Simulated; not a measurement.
# Geometry relaxation of Si2NH6 (charge −1)

Si2NH6, charge −1, computed with B3LYP/def2-SVP, RKS.

The geometry comes from this level: PBE0-D4/def2-TZVP. Figures and captions count atoms from 1; the log counts them from 0 in places.

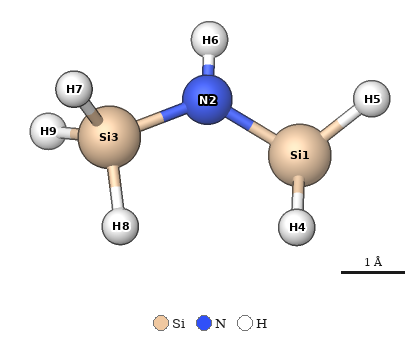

Figure 1. The structure as given in the input (ball-and-stick view, seen at a tilt; atoms are numbered from 1 in the order of the input). Bond lengths as drawn: H–N 1.01 Å, H–Si 1.48 to 1.49 Å and N–Si 1.73 Å.

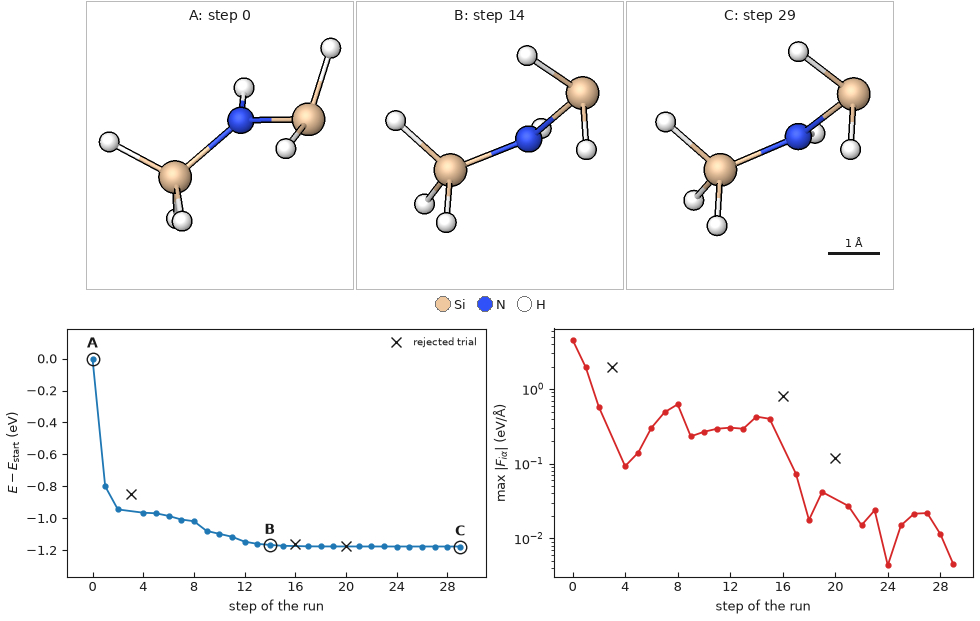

Figure 2. Frames of the relaxation (ball-and-stick view, seen at a tilt) above the curves, on which the letters mark them (the first geometry is step 0 here and step 1 in the log).

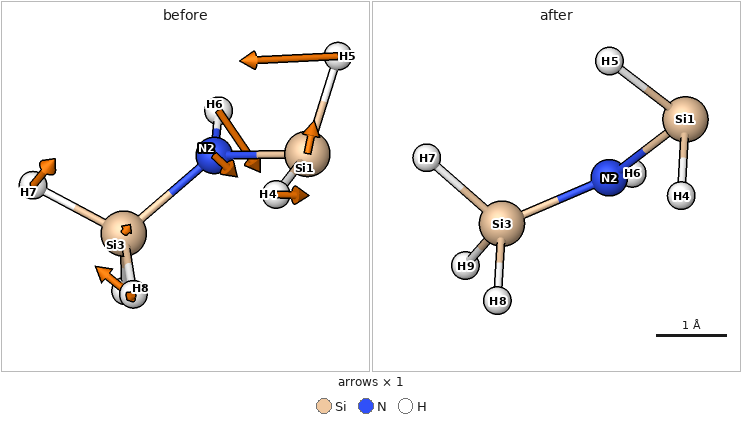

Figure 3. Before (left) and after (right) the relaxation, at one scale (ball-and-stick view, seen at a tilt). The orange arrows give the displacements, at true length. Over 29 geometry steps the energy falls by 1.177 eV. The largest force component goes from 4.6 to 0.0045 eV/Å. The line search rejected the trial steps at points 3, 16, 20 (counted from 0) and went back. The largest move after the best rigid fit is that of H5, 1.52 Å. By element the largest moves are H 1.52 Å, N 0.52 Å, Si 0.51 Å. Among the contacts that change: Si1–N2 1.730 → 1.875 Å, Si1–H4 1.491 → 1.559 Å, Si3–H9 1.488 → 1.519 Å, N2–Si3 1.731 → 1.703 Å. Among the angles that change: H4–Si1–H5 110.7° → 91.7°, N2–Si1–H5 108.7° → 98.0°, N2–Si1–H4 107.7° → 97.6°. (Atoms are counted from 1 in the order of the input.)

These pictures come from the run below.

The input
```yaml
crystal:
  periodic: [false, false, false]
  atoms:
    - {symbol: Si, position_ang: [-1.200900, 0.925300, -0.948400]}
    - {symbol: N, position_ang: [0.196900, 0.625800, 0.025200]}
    - {symbol: Si, position_ang: [0.611700, -0.820500, 0.880200]}
    - {symbol: H, position_ang: [-1.616500, -0.372000, -1.554500]}
    - {symbol: H, position_ang: [-0.842900, 1.913400, -2.010900]}
    - {symbol: H, position_ang: [0.764100, 1.439300, 0.222200]}
    - {symbol: H, position_ang: [1.982600, -1.276500, 0.525400]}
    - {symbol: H, position_ang: [-0.378200, -1.853400, 0.488500]}
    - {symbol: H, position_ang: [0.571600, -0.627700, 2.355400]}
basis:
  gaussian:
    orbitals: def2-SVP
total_charge: -1
hamiltonian:
  xc: {name: B3LYP}
relax: {}
```

Launch command:
```bash
dft run input.yaml --threads 1 --pin off --max-ram 3480MiB --events-out events.jsonl --progress --plain --runs-dir runs
```

Log
```
The last accepted step is kept in runs//last_step.txt (removed where the run ends without a failure and the disk answers)
Functional definition: B3LYP
  name "B3LYP"
  parameter a0 = 0.2
  parameter ax = 0.72
  parameter ac = 0.81
  exchange = (1 - a0 - ax)*slater_x + ax*b88_x + a0*exact_x
  correlation = (1 - ac)*vwn_rpa_c + ac*lyp_c
837 factors; integrals over basis functions are off by at most 5.2e-4 eV
mean field evaluation 1: about -17335.3907 eV, gradient 2.9e1 eV
mean field evaluation 2: about -17333.6551 eV, gradient 4.1e1 eV
mean field evaluation 4: about -17337.4499 eV, gradient 1.0e0 eV
mean field evaluation 8: about -17337.4583 eV, gradient 1.1e-2 eV
mean field -17337.45833085 eV, -637.1398419073 hartree, gradient 5.9e-5 eV, S^2 0.000000; 0 other end points of the search recorded, 0 dependent functions left out
the calculation of the forces begins
reference -17337.45861014 eV, -637.1398521712 hartree; 21, 21 occupied and 59, 59 virtual orbitals, 837 factors
relax step   1: F+E_penalty+E_count = -17337.45833085 eV  Δ(F+E_penalty+E_count) = +0.000e0 eV  max|allowed force component| = 4.567e0 eV/Å  Δτ_max = 0.0000 Å  (24 SCF iters, accepted)
these checks for a lower state are left out or cut short: starts, cluster_reference, orbital_swaps, neighbouring_geometries, increment
837 factors; integrals over basis functions are off by at most 5.4e-4 eV
mean field evaluation 16: about -17337.9890 eV, gradient 9.0e0 eV
mean field -17338.25817816 eV, -637.1692357541 hartree, gradient 2.0e-5 eV, S^2 0.000000; 0 other end points of the search recorded, 0 dependent functions left out
[... from here on the field's lines of each further geometry are left out, up to the last ...]
relax step   2: F+E_penalty+E_count = -17338.25817816 eV  Δ(F+E_penalty+E_count) = -7.998e-1 eV  max|allowed force component| = 1.960e0 eV/Å  Δτ_max = 0.1948 Å  (26 SCF iters, accepted)
relax step   3: F+E_penalty+E_count = -17338.40313443 eV  Δ(F+E_penalty+E_count) = -1.450e-1 eV  max|allowed force component| = 5.755e-1 eV/Å  Δτ_max = 0.1081 Å  (23 SCF iters, accepted)
relax step   4: F+E_penalty+E_count = -17338.30909858 eV  Δ(F+E_penalty+E_count) = +9.404e-2 eV  max|allowed force component| = 1.996e0 eV/Å  Δτ_max = 0.1209 Å  (27 SCF iters, rejected (line search))
relax step   5: F+E_penalty+E_count = -17338.42369230 eV  Δ(F+E_penalty+E_count) = -2.056e-2 eV  max|allowed force component| = 9.265e-2 eV/Å  Δτ_max = 0.0552 Å  (24 SCF iters, accepted)
relax step   6: F+E_penalty+E_count = -17338.42729763 eV  Δ(F+E_penalty+E_count) = -3.605e-3 eV  max|allowed force component| = 1.412e-1 eV/Å  Δτ_max = 0.0288 Å  (24 SCF iters, accepted)
relax step   7: F+E_penalty+E_count = -17338.44368709 eV  Δ(F+E_penalty+E_count) = -1.639e-2 eV  max|allowed force component| = 3.022e-1 eV/Å  Δτ_max = 0.1476 Å  (26 SCF iters, accepted)
relax step   8: F+E_penalty+E_count = -17338.46624811 eV  Δ(F+E_penalty+E_count) = -2.256e-2 eV  max|allowed force component| = 4.883e-1 eV/Å  Δτ_max = 0.1977 Å  (26 SCF iters, accepted)
relax step   9: F+E_penalty+E_count = -17338.47695701 eV  Δ(F+E_penalty+E_count) = -1.071e-2 eV  max|allowed force component| = 6.243e-1 eV/Å  Δτ_max = 0.1854 Å  (25 SCF iters, accepted)
relax step  10: F+E_penalty+E_count = -17338.53756133 eV  Δ(F+E_penalty+E_count) = -6.060e-2 eV  max|allowed force component| = 2.323e-1 eV/Å  Δτ_max = 0.2000 Å  (26 SCF iters, accepted)
relax step  11: F+E_penalty+E_count = -17338.55590403 eV  Δ(F+E_penalty+E_count) = -1.834e-2 eV  max|allowed force component| = 2.676e-1 eV/Å  Δτ_max = 0.1997 Å  (27 SCF iters, accepted)
relax step  12: F+E_penalty+E_count = -17338.57417123 eV  Δ(F+E_penalty+E_count) = -1.827e-2 eV  max|allowed force component| = 2.940e-1 eV/Å  Δτ_max = 0.1932 Å  (26 SCF iters, accepted)
relax step  13: F+E_penalty+E_count = -17338.60498524 eV  Δ(F+E_penalty+E_count) = -3.081e-2 eV  max|allowed force component| = 3.040e-1 eV/Å  Δτ_max = 0.1738 Å  (26 SCF iters, accepted)
relax step  14: F+E_penalty+E_count = -17338.61865887 eV  Δ(F+E_penalty+E_count) = -1.367e-2 eV  max|allowed force component| = 2.943e-1 eV/Å  Δτ_max = 0.1724 Å  (26 SCF iters, accepted)
relax step  15: F+E_penalty+E_count = -17338.62549228 eV  Δ(F+E_penalty+E_count) = -6.833e-3 eV  max|allowed force component| = 4.273e-1 eV/Å  Δτ_max = 0.1765 Å  (26 SCF iters, accepted)
relax step  16: F+E_penalty+E_count = -17338.63085589 eV  Δ(F+E_penalty+E_count) = -5.364e-3 eV  max|allowed force component| = 3.999e-1 eV/Å  Δτ_max = 0.1033 Å  (26 SCF iters, accepted)
relax step  17: F+E_penalty+E_count = -17338.61765984 eV  Δ(F+E_penalty+E_count) = +1.320e-2 eV  max|allowed force component| = 7.963e-1 eV/Å  Δτ_max = 0.0517 Å  (23 SCF iters, rejected (line search))
relax step  18: F+E_penalty+E_count = -17338.63432878 eV  Δ(F+E_penalty+E_count) = -3.473e-3 eV  max|allowed force component| = 7.385e-2 eV/Å  Δτ_max = 0.0255 Å  (23 SCF iters, accepted)
relax step  19: F+E_penalty+E_count = -17338.63495009 eV  Δ(F+E_penalty+E_count) = -6.213e-4 eV  max|allowed force component| = 1.768e-2 eV/Å  Δτ_max = 0.0467 Å  (23 SCF iters, accepted)
relax step  20: F+E_penalty+E_count = -17338.63504995 eV  Δ(F+E_penalty+E_count) = -9.986e-5 eV  max|allowed force component| = 4.188e-2 eV/Å  Δτ_max = 0.0271 Å  (23 SCF iters, accepted)
relax step  21: F+E_penalty+E_count = -17338.63380270 eV  Δ(F+E_penalty+E_count) = +1.247e-3 eV  max|allowed force component| = 1.189e-1 eV/Å  Δτ_max = 0.0733 Å  (23 SCF iters, rejected (line search))
relax step  22: F+E_penalty+E_count = -17338.63516179 eV  Δ(F+E_penalty+E_count) = -1.118e-4 eV  max|allowed force component| = 2.722e-2 eV/Å  Δτ_max = 0.0219 Å  (22 SCF iters, accepted)
relax step  23: F+E_penalty+E_count = -17338.63519611 eV  Δ(F+E_penalty+E_count) = -3.432e-5 eV  max|allowed force component| = 1.503e-2 eV/Å  Δτ_max = 0.0108 Å  (21 SCF iters, accepted)
relax step  24: F+E_penalty+E_count = -17338.63527371 eV  Δ(F+E_penalty+E_count) = -7.760e-5 eV  max|allowed force component| = 2.381e-2 eV/Å  Δτ_max = 0.0101 Å  (22 SCF iters, accepted)
relax step  25: F+E_penalty+E_count = -17338.63532969 eV  Δ(F+E_penalty+E_count) = -5.598e-5 eV  max|allowed force component| = 4.368e-3 eV/Å  Δτ_max = 0.0092 Å  (22 SCF iters, accepted)
relax step  26: F+E_penalty+E_count = -17338.63535717 eV  Δ(F+E_penalty+E_count) = -2.748e-5 eV  max|allowed force component| = 1.490e-2 eV/Å  Δτ_max = 0.0113 Å  (22 SCF iters, accepted)
relax step  27: F+E_penalty+E_count = -17338.63537102 eV  Δ(F+E_penalty+E_count) = -1.385e-5 eV  max|allowed force component| = 2.144e-2 eV/Å  Δτ_max = 0.0106 Å  (21 SCF iters, accepted)
relax step  28: F+E_penalty+E_count = -17338.63537986 eV  Δ(F+E_penalty+E_count) = -8.845e-6 eV  max|allowed force component| = 2.186e-2 eV/Å  Δτ_max = 0.0068 Å  (21 SCF iters, accepted)
relax step  29: F+E_penalty+E_count = -17338.63538877 eV  Δ(F+E_penalty+E_count) = -8.910e-6 eV  max|allowed force component| = 1.146e-2 eV/Å  Δτ_max = 0.0070 Å  (21 SCF iters, accepted)
the calculation of the forces begins
reference -17338.63567852 eV, -637.1831086364 hartree; 21, 21 occupied and 59, 59 virtual orbitals, 837 factors
relax step  30: F+E_penalty+E_count = -17338.63539192 eV  Δ(F+E_penalty+E_count) = -3.145e-6 eV  max|allowed force component| = 4.488e-3 eV/Å  Δτ_max = 0.0050 Å  (20 SCF iters, accepted)
837 factors; integrals over basis functions are off by at most 4.2e-4 eV
mean field -17338.63539192 eV, -637.1830981038 hartree, gradient 1.3e-5 eV, S^2 0.000000; 1 other end points of the search recorded, 0 dependent functions left out
the calculation of the forces begins
reference -17338.63567852 eV, -637.1831086364 hartree; 21, 21 occupied and 59, 59 virtual orbitals, 837 factors
Total energy: -17338.63567852 eV, -637.1831086364 hartree
Atom 0 at    -0.989878     1.339814    -1.193092 Å, force     0.001123     0.002867    -0.000224 eV/Å
Atom 1 at    -0.136491     0.776759     0.379004 Å, force     0.002989    -0.001592     0.004488 eV/Å
Atom 2 at     0.586969    -0.728797     0.712122 Å, force    -0.000683     0.001648    -0.002956 eV/Å
Atom 3 at    -1.956211     0.126770    -1.348292 Å, force     0.002136    -0.000583    -0.000338 eV/Å
Atom 4 at     0.017858     0.728602    -2.217116 Å, force    -0.002864    -0.001030     0.000437 eV/Å
Atom 5 at     0.012237     1.512537     1.060998 Å, force    -0.002098    -0.001198    -0.003206 eV/Å
Atom 6 at     1.752837    -1.128804    -0.162615 Å, force    -0.000093     0.000464     0.000838 eV/Å
Atom 7 at    -0.348169    -1.907206     0.629473 Å, force    -0.000339    -0.000409     0.000725 eV/Å
Atom 8 at     1.149248    -0.765974     2.122618 Å, force    -0.000170    -0.000168     0.000236 eV/Å
Dipole moment:     0.493025    -0.344060     0.802991 e Å
```

Trajectory as extended XYZ (Å, eV, eV/Å), 12 of the 30 frames kept, from step=1 to step=30
```
9
Properties=species:S:1:pos:R:3:forces:R:3 step=1 energy=-17337.45833
Si   -1.2009    0.9253   -0.9484   -4.5666   1.9255   0.9072
N     0.1969    0.6258    0.0252    2.6829  -1.6679   1.2255
Si    0.6117   -0.8205    0.8802   -0.3802   1.4572  -1.0185
H    -1.6165   -0.3720   -1.5545    0.6901  -0.7100  -0.9032
H    -0.8429    1.9134   -2.0109    0.9365  -0.2185  -1.1095
H     0.7641    1.4393    0.2222    0.0819   0.2170   0.1311
H     1.9826   -1.2765    0.5254    0.4195  -0.4791   0.2100
H    -0.3782   -1.8534    0.4885    0.0040  -0.3095   0.1051
H     0.5716   -0.6277    2.3554    0.1319  -0.2147   0.4522
9
Properties=species:S:1:pos:R:3:forces:R:3 step=4 energy=-17338.30910 accepted=F
Si   -1.4217    1.0816   -0.8687    0.3629   0.1673   0.1912
N     0.2707    0.6085    0.0338   -1.2002   1.9958  -1.6026
Si    0.6255   -0.7685    0.8312    0.6006  -1.6982   1.1092
H    -1.6636   -0.2725   -1.6012    0.1817   0.0070   0.1190
H    -0.7974    1.7308   -2.1585    0.0478  -0.1154   0.1082
H     0.7730    1.4437    0.3301   -0.0944   0.0268  -0.0643
H     2.0186   -1.3052    0.5952    0.1718  -0.1693  -0.0072
H    -0.3099   -1.8736    0.4784   -0.0686  -0.1444  -0.0635
H     0.5933   -0.6910    2.3428   -0.0014  -0.0696   0.2101
9
Properties=species:S:1:pos:R:3:forces:R:3 step=6 energy=-17338.42730
Si   -1.4298    1.0962   -0.8607    0.0894   0.0658   0.0363
N     0.2263    0.6197   -0.0148   -0.1412   0.0387  -0.0854
Si    0.6286   -0.7852    0.8452    0.0387  -0.0568   0.0573
H    -1.6146   -0.2600   -1.5963   -0.0091  -0.0156   0.0202
H    -0.7891    1.7616   -2.1249    0.0122  -0.0317  -0.0235
H     0.7437    1.4529    0.2623   -0.0115   0.0087   0.0185
H     2.0268   -1.3313    0.6059    0.0121   0.0121  -0.0050
H    -0.3016   -1.9075    0.5014    0.0071  -0.0094  -0.0185
H     0.5981   -0.6927    2.3648    0.0023  -0.0118   0.0000
9
Properties=species:S:1:pos:R:3:forces:R:3 step=9 energy=-17338.47696
Si   -1.3222    1.2899   -0.9553    0.3993  -0.6243  -0.4619
N     0.1586    0.7001    0.1040   -0.1307   0.5160   0.0817
Si    0.6395   -0.7781    0.7943   -0.0282  -0.0349  -0.0744
H    -1.8622   -0.1818   -1.2471    0.1134   0.4822   0.0792
H    -0.5613    1.3611   -2.3808   -0.3109  -0.0552   0.4155
H     0.5937    1.5347    0.5157   -0.0785  -0.3738  -0.0445
H     2.0730   -1.2227    0.5297   -0.0150   0.0180   0.0058
H    -0.2132   -1.9157    0.3077    0.0458   0.0848   0.0279
H     0.5824   -0.8338    2.3148    0.0048  -0.0127  -0.0293
9
Properties=species:S:1:pos:R:3:forces:R:3 step=12 energy=-17338.57417
Si   -1.1376    1.3062   -1.1449    0.1220  -0.1187   0.2044
N    -0.0282    0.7987    0.3093    0.1140  -0.0841  -0.0380
Si    0.6128   -0.7365    0.7269    0.1162   0.2940   0.1128
H    -1.9604   -0.0206   -1.1019    0.0524   0.1135  -0.2155
H    -0.2469    0.8664   -2.3741   -0.1166  -0.0950   0.1819
H     0.3277    1.5971    0.8346   -0.0465  -0.1390  -0.0678
H     2.0102   -1.1286    0.2315   -0.2109   0.0467  -0.0783
H    -0.3058   -1.8261    0.2663    0.0736  -0.0300   0.0505
H     0.8166   -0.9029    2.2355   -0.1044   0.0125  -0.1500
9
Properties=species:S:1:pos:R:3:forces:R:3 step=14 energy=-17338.61866
Si   -1.0306    1.3212   -1.1718    0.2173  -0.2943  -0.1404
N    -0.1065    0.8147    0.3875   -0.0375  -0.0743  -0.0046
Si    0.5988   -0.7096    0.6997    0.0798   0.1275   0.0528
H    -1.9902    0.0895   -1.2229   -0.0283   0.0998   0.0318
H    -0.0704    0.6146   -2.2153   -0.1239   0.1829   0.0991
H     0.1565    1.5935    0.9842    0.0087  -0.0729  -0.0049
H     1.8891   -1.0643   -0.0329   -0.1315   0.0334   0.0694
H    -0.3369   -1.8396    0.3824    0.0281  -0.0067   0.0334
H     0.9786   -0.8661    2.1723   -0.0126   0.0045  -0.1367
9
Properties=species:S:1:pos:R:3:forces:R:3 step=17 energy=-17338.61766 accepted=F
Si   -0.9380    1.3363   -1.2162   -0.0775   0.1170  -0.0698
N    -0.1386    0.7802    0.3758    0.1833   0.6061   0.7963
Si    0.6043   -0.7221    0.6978   -0.0500   0.0600  -0.0035
H    -2.0477    0.2400   -1.3128    0.0658  -0.0176  -0.0305
H     0.0152    0.5702   -2.1848   -0.0429  -0.0339   0.0033
H    -0.0245    1.5240    1.0928   -0.0941  -0.7610  -0.7239
H     1.8040   -1.0788   -0.1509   -0.0109   0.0133   0.0250
H    -0.3049   -1.9174    0.5555    0.0121   0.0264   0.0077
H     1.1187   -0.7788    2.1258    0.0141  -0.0103  -0.0046
9
Properties=species:S:1:pos:R:3:forces:R:3 step=19 energy=-17338.63495
Si   -0.9712    1.3401   -1.2011    0.0001  -0.0063   0.0072
N    -0.1538    0.7734    0.3912   -0.0084   0.0155  -0.0177
Si    0.5960   -0.7228    0.7071    0.0050  -0.0118   0.0076
H    -2.0154    0.1892   -1.3211    0.0055   0.0013  -0.0010
H    -0.0033    0.6299   -2.2000   -0.0027   0.0039   0.0017
H     0.0406    1.5241    1.0454   -0.0004  -0.0047  -0.0008
H     1.8057   -1.0804   -0.1282   -0.0028   0.0002   0.0036
H    -0.3164   -1.9098    0.5536   -0.0037   0.0023  -0.0032
H     1.1062   -0.7901    2.1362    0.0073  -0.0004   0.0025
9
Properties=species:S:1:pos:R:3:forces:R:3 step=22 energy=-17338.63516
Si   -0.9838    1.3370   -1.1946   -0.0034  -0.0116  -0.0002
N    -0.1511    0.7766    0.3915    0.0045  -0.0195  -0.0272
Si    0.5910   -0.7240    0.7089   -0.0046   0.0083   0.0117
H    -1.9866    0.1513   -1.3272    0.0021   0.0083   0.0024
H     0.0031    0.6724   -2.2073    0.0008   0.0062   0.0072
H     0.0449    1.5279    1.0438    0.0040   0.0060   0.0103
H     1.7882   -1.0967   -0.1379   -0.0069   0.0034   0.0043
H    -0.3341   -1.9031    0.5728    0.0015  -0.0030  -0.0024
H     1.1168   -0.7877    2.1332    0.0022   0.0019  -0.0060
9
Properties=species:S:1:pos:R:3:forces:R:3 step=25 energy=-17338.63533
Si   -0.9860    1.3395   -1.1947    0.0014   0.0001   0.0025
N    -0.1429    0.7752    0.3835   -0.0006  -0.0003  -0.0023
Si    0.5910   -0.7266    0.7111   -0.0027   0.0009  -0.0044
H    -1.9802    0.1477   -1.3344    0.0013  -0.0006   0.0004
H     0.0051    0.6927   -2.2135    0.0000   0.0001   0.0008
H     0.0319    1.5196    1.0500   -0.0008   0.0018   0.0010
H     1.7790   -1.1095   -0.1425    0.0020  -0.0006   0.0005
H    -0.3363   -1.9068    0.5919   -0.0005  -0.0015   0.0028
H     1.1267   -0.7780    2.1317    0.0000   0.0001  -0.0014
9
Properties=species:S:1:pos:R:3:forces:R:3 step=27 energy=-17338.63537
Si   -0.9884    1.3404   -1.1934   -0.0041   0.0016  -0.0062
N    -0.1385    0.7758    0.3797    0.0092   0.0102   0.0214
Si    0.5892   -0.7281    0.7117   -0.0015  -0.0036  -0.0009
H    -1.9670    0.1366   -1.3421   -0.0007   0.0000   0.0013
H     0.0100    0.7136   -2.2171    0.0024   0.0004   0.0006
H     0.0214    1.5150    1.0561   -0.0047  -0.0115  -0.0140
H     1.7662   -1.1211   -0.1520   -0.0012   0.0007   0.0008
H    -0.3425   -1.9076    0.6127    0.0012   0.0011   0.0004
H     1.1380   -0.7710    2.1276   -0.0007   0.0011  -0.0033
9
Properties=species:S:1:pos:R:3:forces:R:3 step=30 energy=-17338.63539
Si   -0.9899    1.3398   -1.1931    0.0011   0.0029  -0.0002
N    -0.1365    0.7768    0.3790    0.0030  -0.0016   0.0045
Si    0.5870   -0.7288    0.7121   -0.0007   0.0016  -0.0030
H    -1.9562    0.1268   -1.3483    0.0021  -0.0006  -0.0003
H     0.0179    0.7286   -2.2171   -0.0029  -0.0010   0.0004
H     0.0122    1.5125    1.0610   -0.0021  -0.0012  -0.0032
H     1.7528   -1.1288   -0.1626   -0.0001   0.0005   0.0008
H    -0.3482   -1.9072    0.6295   -0.0003  -0.0004   0.0007
H     1.1492   -0.7660    2.1226   -0.0002  -0.0002   0.0002
```

Summary

- outcome: converged
- total energy: −637.183109 hartree
- basis functions: 80
- largest force: 0.006 eV/Å
- SCF solution under orbital rotations: stable
- hardware: 1 thread of Arm Neoverse V1, 24 GiB of memory available, shared host
- wall time: 86 s
- peak memory: 0.15 GiB
